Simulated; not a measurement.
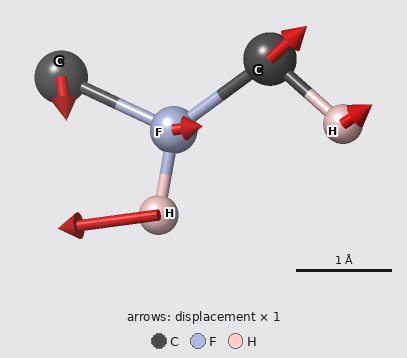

A relaxation of C$_{2}$H$_{2}$F (charge −1). The starting structure is drawn; red arrows show the displacements, at their true length. The two geometries are superimposed by the best rigid fit.

The picture is a ball-and-stick view, seen at a tilt.

Computed with RKS PBE-D4/def2-SVPD. Settings: force threshold 0.03 eV/Å; at most 250 steps.

> What did the optimiser do to the structure, and how much energy did it gain?

The atom that moves furthest after the best rigid fit is an H atom (1.16 Å). Largest moves by element: H 1.16 Å, C 0.54 Å, F 0.34 Å. Near-neighbour distances that change, for instance: F–H 0.910 → 1.954 Å, C–H 1.870 → 1.140 Å, C–F 1.312 → 1.567 Å, C–F 1.425 → 1.567 Å. New bonds form: C–H (1.87 → 1.14 Å). Bonds break: F–H (0.91 → 1.95 Å). Among the angles between lasting bonds that change: F–C–H 106.8° → 91.0°, C–F–C 122.2° → 135.7°. After 11 geometry steps the energy has fallen by 8.932 eV. Largest force component: 7.2 eV/Å at the start, 0.0095 eV/Å at the end. The run took 17 s on 2 threads of Arm Neoverse V1, with other jobs on the host.
